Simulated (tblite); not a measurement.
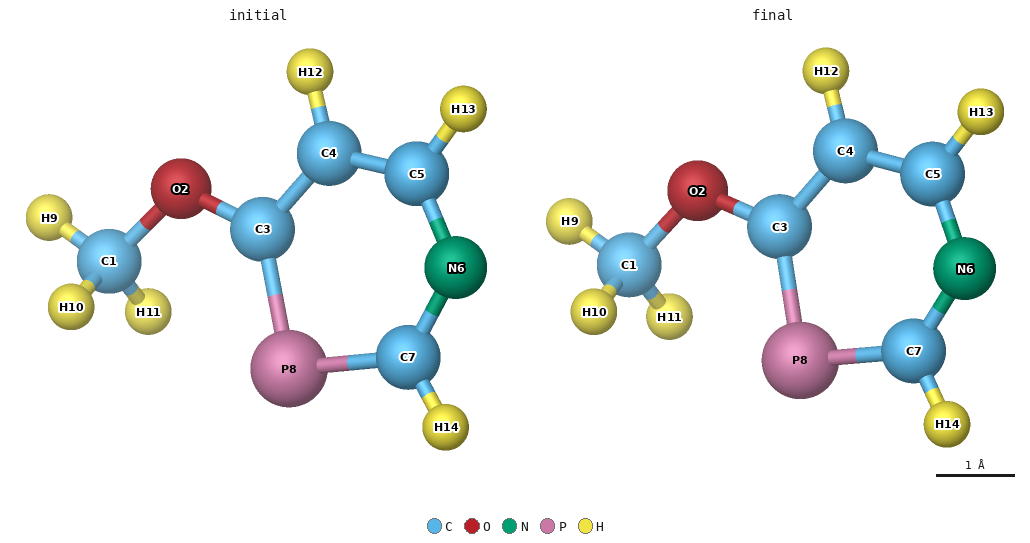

The structure of C₅H₆NOP before (left) and after (right) a relaxation, at one scale.

Style: ball-and-stick. Shown at a tilt.

These are results of GFN2-xTB geometry optimisation, gas phase (tblite 0.8.0), not measurements. 

**Describe what moved and what it gained.**

H14 moves most after the best rigid fit: 0.21 Å. By element the largest moves are H 0.21 Å, C 0.17 Å, P 0.12 Å, N 0.09 Å, O 0.04 Å. Some distances before and after: C3–P8 1.850 → 1.761 Å, C7–P8 1.831 → 1.745 Å, N6–C7 1.355 → 1.307 Å, C5–N6 1.358 → 1.324 Å. Bond angles that change, for instance: O2–C3–P8 126.4° → 121.7°, N6–C7–P8 126.0° → 129.8°, P8–C7–H14 118.9° → 115.4°. Over 29 geometry steps the energy falls by 9.47 kcal/mol. The run took 0.19 s on 1 thread of Arm Neoverse V1, on a shared host.
